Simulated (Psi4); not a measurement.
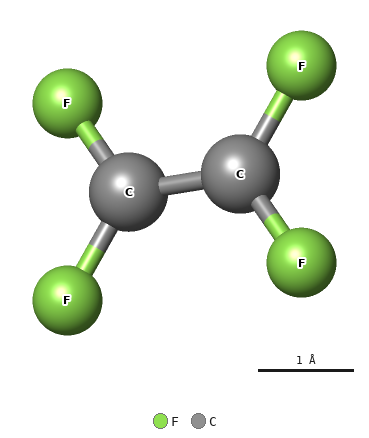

Fig. 1: The input geometry (ball-and-stick view, seen at a tilt). Bond lengths as drawn: C–C 1.32 Å and C–F 1.31 Å.

**Excited-state calculation of C2F4**

C2F4, SMILES FC(F)=C(F)F, computed with TDA (PBE)/cc-pVDZ, RKS (Psi4 1.11).

The geometry comes from this level: PBE0-D4/def2-TZVP.

### What the program printed
```
Psi4 1.11 release

   => Loading Basis Set <=

    Name: CC-PVDZ
    Role: ORBITAL
    Keyword: BASIS

         ---------------------------------------------------------
                                   SCF
                              RKS Reference
                        1 Threads,   1525 MiB Core
         ---------------------------------------------------------

  ==> Geometry <==

    Molecular point group: c1
    Full point group: C1

    Geometry (in Angstrom), charge = 0, multiplicity = 1:

       Center              X                  Y                   Z               Mass
    ------------   -----------------  -----------------  -----------------  -----------------
         F            1.162187999233    -1.123818999617    -0.700318999617    18.998403162730
         C            0.195487999233    -0.629518999617     0.033381000383    12.000000000000
         F           -0.344512000767    -1.509918999617     0.839981000383    18.998403162730
         C           -0.195412000767     0.629481000383    -0.033418999617    12.000000000000
         F            0.344487999233     1.509981000383    -0.839918999617    18.998403162730
         F           -1.162212000767     1.123781000383     0.700281000383    18.998403162730

  Running in c1 symmetry.

  Rotational constants: A =      0.18518  B =      0.10854  C =      0.06843 [cm^-1]
  Rotational constants: A =   5551.58657  B =   3253.94692  C =   2051.50183 [MHz]
  Nuclear repulsion =  245.555220689731556

  Charge       = 0
  Multiplicity = 1
  Electrons    = 48
  Nalpha       = 24
  Nbeta        = 24

  ==> Algorithm <==

  SCF Algorithm Type is PK.
  DIIS enabled.
  MOM disabled.
  Fractional occupation disabled.
  Guess Type is SAD.
  Energy threshold   = 1.00e-06
  Density threshold  = 1.00e-06
  Integral threshold = 1.00e-12

  ==> Primary Basis <==

  Basis Set: CC-PVDZ
    Blend: CC-PVDZ
    Number of shells: 36
    Number of basis functions: 84
    Number of Cartesian functions: 90
    Spherical Harmonics?: true
    Max angular momentum: 2

  ==> DFT Potential <==

   => LibXC <=

    Version 7.1.2

   => Composite Functional: PBE <=

    PBE GGA Exchange-Correlation Functional

    Deriv               =              1
    GGA                 =           TRUE
    Meta                =          FALSE

    Exchange Hybrid     =          FALSE
    MP2 Hybrid          =          FALSE

   => Exchange Functionals <=

    1.0000     XC_GGA_X_PBE

   => Correlation Functionals <=

    1.0000     XC_GGA_C_PBE

   => LibXC Density Thresholds  <==

    XC_GGA_C_PBE:  1.00E-12
    XC_GGA_X_PBE:  1.00E-15

   => Molecular Quadrature <=

    Radial Scheme          =       TREUTLER
    Pruning Scheme         =           NONE
    Nuclear Scheme         =       TREUTLER

    Blocking Scheme        =         OCTREE
    BS radius alpha        =              1
    Pruning alpha          =              1
    Radial Points          =             15
    Spherical Points       =             26
    Total Points           =           2296
    Total Blocks           =             32
    Max Points             =            163
    Max Functions          =             84
    Weights Tolerance      =       1.00E-15

  ==> Integral Setup <==

  Using in-core PK algorithm.
   Calculation information:
      Number of atoms:                   6
      Number of AO shells:              36
      Number of primitives:            132
      Number of atomic orbitals:        90
      Number of basis functions:        84

      Integral cutoff                 1.00e-12
      Number of threads:                 1

  Performing in-core PK
  Using 12748470 doubles for integral storage.
  We computed 194838 shell quartets total.
  Whereas there are 222111 unique shell quartets.

  ==> DiskJK: Disk-Based J/K Matrices <==

    J tasked:                  Yes
    K tasked:                   No
    wK tasked:                  No
    Memory [MiB]:             1139
    Schwarz Cutoff:          1E-12

  Cached 100.0% of DFT collocation blocks in 0.005 [GiB].

  Minimum eigenvalue in the overlap matrix is 2.3981855544E-03.
  Reciprocal condition number of the overlap matrix is 6.2250612902E-04.
    Using symmetric orthogonalization.

  ==> Pre-Iterations <==

  SCF Guess: Superposition of Atomic Densities via on-the-fly atomic UHF (no occupation information).

   -------------------------
    Irrep   Nso     Nmo
   -------------------------
     A         84      84
   -------------------------
    Total      84      84
   -------------------------

  ==> Iterations <==

                        Total Energy        Delta E     RMS |[F,P]|

   @RKS iter SAD:  -475.06498250815139   -4.75065e+02   0.00000e+00
   @RKS iter   1:  -475.01302417122912    5.19583e-02   4.92782e-03 DIIS/ADIIS
   @RKS iter   2:  -475.04185096120966   -2.88268e-02   3.90831e-03 DIIS/ADIIS
   @RKS iter   3:  -475.08716531630353   -4.53144e-02   4.88833e-04 DIIS/ADIIS
   @RKS iter   4:  -475.08751300541439   -3.47689e-04   3.03029e-04 DIIS/ADIIS
   @RKS iter   5:  -475.08773291864014   -2.19913e-04   1.30390e-05 DIIS
   @RKS iter   6:  -475.08773327741631   -3.58776e-07   1.29756e-06 DIIS
   @RKS iter   7:  -475.08773328001791   -2.60161e-09   4.03599e-07 DIIS
  Energy and wave function converged.

  ==> Post-Iterations <==

   Electrons on quadrature grid:
      Ntotal   =   48.0021323343 ; deviation = 2.132e-03

    Orbital Energies [Eh]
    ---------------------

    Doubly Occupied:

       1A    -24.323795     2A    -24.323762     3A    -24.323755
       4A    -24.323727     5A    -10.057514     6A    -10.056857
       7A     -1.204756     8A     -1.191094     9A     -1.147617
      10A     -1.136444    11A     -0.721951    12A     -0.594225
      13A     -0.554596    14A     -0.546094    15A     -0.504160
      16A     -0.488210    17A     -0.442942    18A     -0.418351
      19A     -0.388115    20A     -0.385995    21A     -0.383138
      22A     -0.379449    23A     -0.367510    24A     -0.203622

    Virtual:

      25A      0.010895    26A      0.043446    27A      0.090732
      28A      0.106872    29A      0.288648    30A      0.369202
      31A      0.404710    32A      0.417848    33A      0.436599
      34A      0.487440    35A      0.503673    36A      0.527750
      37A      0.536724    38A      0.851124    39A      0.901183
      40A      0.927884    41A      0.955262    42A      0.959746
      43A      1.011344    44A      1.076774    45A      1.147241
      46A      1.150508    47A      1.187287    48A      1.214007
      49A      1.246842    50A      1.247651    51A      1.251648
      52A      1.293059    53A      1.332456    54A      1.385951
      55A      1.564181    56A      1.585631    57A      1.609715
      58A      1.743230    59A      1.869806    60A      2.070002
      61A      2.235919    62A      2.245087    63A      2.254181
      64A      2.518190    65A      3.409884    66A      3.411218
      67A      3.411776    68A      3.423603    69A      3.429046
      70A      3.436254    71A      3.438523    72A      3.441574
      73A      3.442233    74A      3.596219    75A      3.614952
      76A      3.642513    77A      3.699544    78A      3.806944
      79A      3.825329    80A      3.921248    81A      3.926010
      82A      3.986608    83A      4.160685    84A      4.295633

    Final Occupation by Irrep:
              A
    DOCC [    24 ]
    NA   [    24 ]
    NB   [    24 ]

  @RKS Final Energy:  -475.08773328001791

   => Energetics <=

    Nuclear Repulsion Energy =            245.5552206897315557
    One-Electron Energy =               -1147.0696335925499625
    Two-Electron Energy =                 478.7075363255802358
    DFT Exchange-Correlation Energy =     -52.2808567027796869
    Empirical Dispersion Energy =           0.0000000000000000
    VV10 Nonlocal Energy =                  0.0000000000000000
    Total Energy =                       -475.0877332800179147

Computation Completed

Properties will be evaluated at   0.000000,   0.000000,   0.000000 [a0]

Properties computed using the SCF density matrix

 Multipole Moments:

 ------------------------------------------------------------------------------------
     Multipole            Electronic (a.u.)      Nuclear  (a.u.)        Total (a.u.)
 ------------------------------------------------------------------------------------

 L = 1.  Multiply by 2.5417464519 to convert [e a0] to [Debye]
 Dipole X            :          0.0000815            0.0000453            0.0001268
 Dipole Y            :          0.0000717           -0.0000226            0.0000490
 Dipole Z            :         -0.0001078           -0.0000226           -0.0001305
 Magnitude           :                                                    0.0001884

 ------------------------------------------------------------------------------------

	total time  =          2 seconds =       0.03 minutes

******************************************************************************************
**********                               WARNING                                **********
**********       The names of excited state variables changed between 1.5       **********
**********     and 1.6. For a quick solution, remove the symmetry specifier     **********
**********   from the variable name. For full details, see 'Notes on Psivars'   **********
**********                        in the documentation.                         **********
******************************************************************************************

         ---------------------------------------------------------
                         TDSCF excitation energies
         ---------------------------------------------------------

  ==> Options <==

     Residual threshold  : 1.0000e-04
     Initial guess       : denominators
     Reference           : RHF
     Solver type         : TDA (Davidson)

  ==> Requested Excitations <==

      4 singlet states with A symmetry

  ==> Seeking the lowest 4 singlet states with A symmetry

                         Generalized Davidson Solver

  ==> Options <==

    Max number of iterations        = 60
    Eigenvector tolerance           = 1.0000e-04
    Max number of expansion vectors = 800

  => Iterations <=
                           Max[D[value]]     Max[|R|]   # vectors
  DavidsonSolver iter   1:   3.80766e-01  9.13396e-02     16
  DavidsonSolver iter   2:   6.01305e-03  5.66937e-03     20
  DavidsonSolver iter   3:   4.65491e-02  6.74700e-02     24
  DavidsonSolver iter   4:   3.60284e-03  1.48211e-02     27
  DavidsonSolver iter   5:   1.98271e-04  1.42228e-03     28
  DavidsonSolver iter   6:   7.89146e-07  8.76597e-05     29      Converged

******************************************************************************************
**********                               WARNING                                **********
**********  Length-gauge rotatory strengths are **NOT** gauge-origin invariant  **********
******************************************************************************************

                                    Excitation Energy         Total Energy        Oscillator Strength             Rotatory Strength
     #   Sym: GS->ES (Trans)        au              eV              au          au (length)    au (velocity)    au (length)    au (velocity)
    ---- -------------------- --------------- --------------- --------------- --------------- --------------- --------------- ---------------
     1        A->A (1 A)       0.25620         6.97146        -474.83154       0.0000          0.0000         -0.0000          0.0000
     2        A->A (1 A)       0.31508         8.57377        -474.77265       0.0000          0.0000          0.0000         -0.0000
     3        A->A (1 A)       0.32641         8.88195        -474.76133       0.0453          0.0122         -0.0000          0.0000
     4        A->A (1 A)       0.33032         8.98839        -474.75742       0.5265          0.0339          0.0001          0.0000

Contributing excitations
Only contributions with abs(coeff) > 1.00e-01 will be printed:

Excited State    1 (1 A):   0.25620 au   177.85 nm f = 0.0000
  Sums of squares: Xssq =  1.000000e+00
     24a  ->  26a     0.999588 (99.918%)

Excited State    2 (1 A):   0.31508 au   144.61 nm f = 0.0000
  Sums of squares: Xssq =  1.000000e+00
     24a  ->  27a    -0.992896 (98.584%)

Excited State    3 (1 A):   0.32641 au   139.59 nm f = 0.0453
  Sums of squares: Xssq =  1.000000e+00
     24a  ->  28a     0.995230 (99.048%)

Excited State    4 (1 A):   0.33032 au   137.94 nm f = 0.5265
  Sums of squares: Xssq =  1.000000e+00
     16a  ->  25a     0.152694 ( 2.332%)
     22a  ->  27a     0.138909 ( 1.930%)
     23a  ->  26a     0.204035 ( 4.163%)
     24a  ->  25a     0.932030 (86.868%)

******************************************************************************************
**********                               WARNING                                **********
**********       The names of excited state variables changed between 1.5       **********
**********     and 1.6. For a quick solution, remove the symmetry specifier     **********
**********   from the variable name. For full details, see 'Notes on Psivars'   **********
**********                        in the documentation.                         **********
******************************************************************************************

    Psi4 run time: 0:00:03.18
```

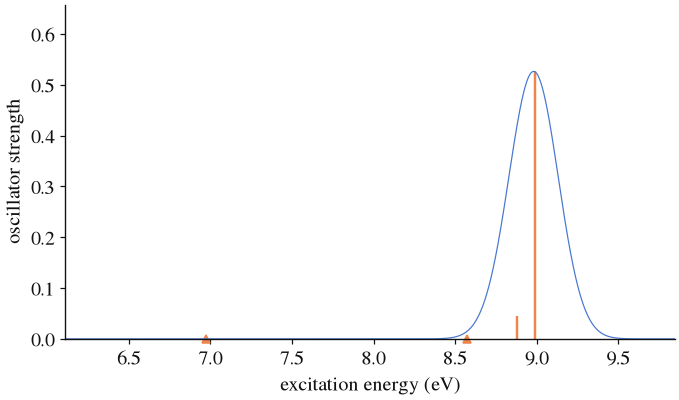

Fig. 2: Computed excitations as sticks (degenerate states added up, dark ones marked on the axis), with a Gaussian envelope of 0.35 eV full width at half maximum, scaled to the tallest. Of the 4 states the lowest lies at 6.97 eV (f = 0.000); the strongest line is at 8.99 eV, or 138 nm (f = 0.527).

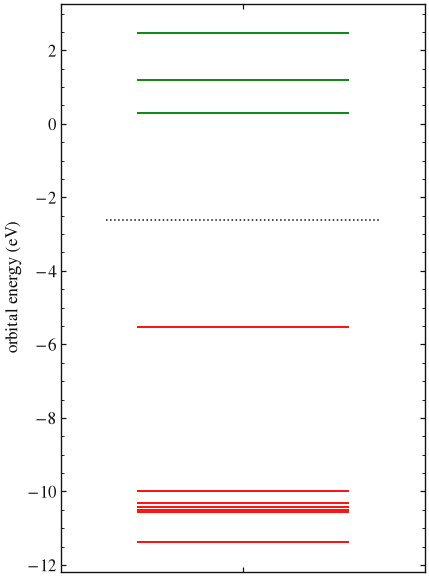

Fig. 3: Orbital energies near the frontier; the dotted line parts filled from empty levels, and levels within 0.02 eV of each other stand side by side. Highest filled −5.54 eV, lowest empty 0.30 eV, 5.84 eV apart.

This output came from the following input.

### Input file (job.dat)
```python
memory 1600 mb

molecule mol {
  0 1
  F      1.169200    -1.134500    -0.708000
  C      0.202500    -0.640200     0.025700
  F     -0.337500    -1.520600     0.832300
  C     -0.188400     0.618800    -0.041100
  F      0.351500     1.499300    -0.847600
  F     -1.155200     1.113100     0.692600
  symmetry c1
}

set globals {
  basis                cc-pVDZ
  puream               true
  scf_type             pk
  dft_radial_points    15
  dft_spherical_points 26
  save_jk              true
}

from psi4.driver.procrouting.response.scf_response import tdscf_excitations
energy_value, wavefunction = energy("pbe", return_wfn=True)
states = tdscf_excitations(wavefunction, states=4, tda=True)
```

Launched with:
```bash
psi4 -n 1 job.dat job.out
```

### Key numbers

- outcome: converged
- total energy: −475.087733 hartree
- basis functions: 84
- HOMO: −5.54 eV
- LUMO: 0.30 eV
- dipole moment: 0.00 D
- lowest excitation: 6.97 eV
- hardware: 1 thread of Intel Xeon (Sapphire Rapids), 16 GiB of memory available, shared host
- wall time: 4.5 s
- peak memory: 0.33 GiB

### Notes

These settings are looser than, or depart from, a standard set-up, so the numbers are not reference values for this system.
